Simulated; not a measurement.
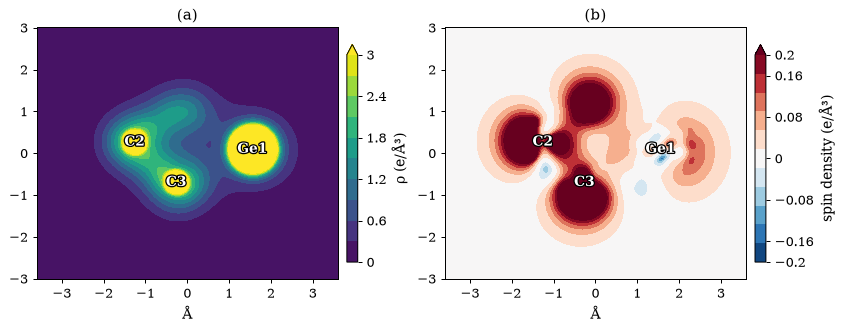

Figure. C$_{3}$Ge (quintet). (a) total electron density; (b) spin density on the plane of atoms Ge1, C3 and C2.

Geometry: PBE-D4/def2-TZVP.

These are results of an electronic-structure code, UKS PBE0-D4/def2-TZVP, not measurements.

```xyz
4

Ge   -1.0932    1.1100   -0.3538
C     0.9453   -0.7920    0.1049
C    -0.3582   -0.7389   -0.3596
C     0.5061    0.4210    0.6085
```

Q: What does the map show?

A: The section cuts through Ge and C sites. C–C (1.38 Å): the density is about 2 e/Å³ at the midpoint. C–Ge (1.99 Å): the density is about 0.71 e/Å³ at the midpoint. The unpaired spin (4 electrons) lies mostly on Ge1 (about 1.2), C3 (about 1.0), C4 (about 1.0) and C2 (about 0.8), in electrons by Hirshfeld's partition.

Run time: the PBE0-D4/def2-TZVP single point behind this (4 atoms in its input) took 2.6 s on 4 threads of Arm Neoverse V1. The host was shared, so the time is rough. The program was a development build.
